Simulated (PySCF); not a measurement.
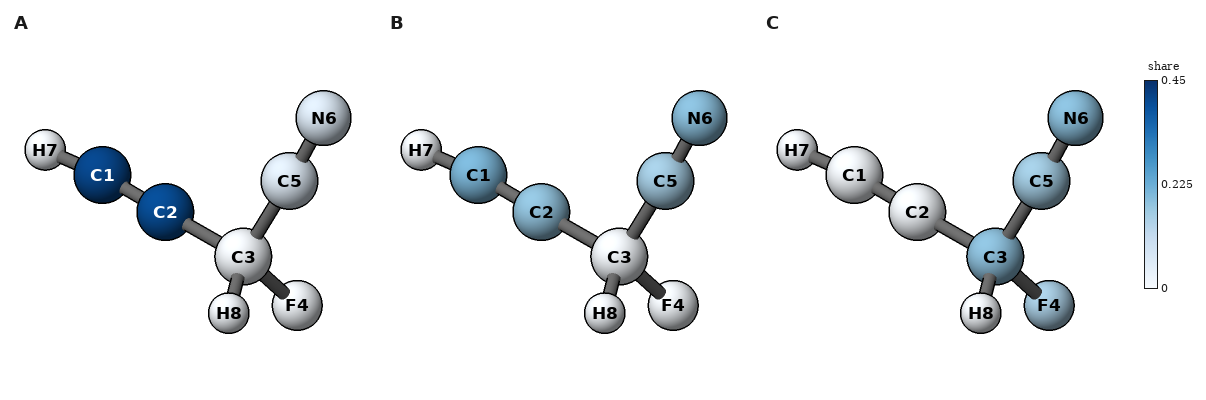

Each panel colours the atoms by their Löwdin share in one orbital (up to four of the largest shares; other atoms are shown as zero). Geometry: a distorted geometry made from a computed GFN2-xTB structure, not a minimum. Method: ωB97X-D/def2-SVPD (PySCF 2.14.0).

### The panels show the HOMO, LUMO, LUMO+1, in some order. Which is which?

A: HOMO, −11.06 eV; C1 0.41, C2 0.40, N6 0.06, C5 0.05
B: LUMO+1, 1.48 eV; C1 0.20, N6 0.19, C2 0.18, C5 0.16
C: LUMO, 0.07 eV; N6 0.19, C3 0.18, C5 0.16, F4 0.15

The TDDFT wB97X-D/def2-SVPD run behind this (8 atoms in its input) needed 9.6 s (wall time) on one thread (processor not recorded).
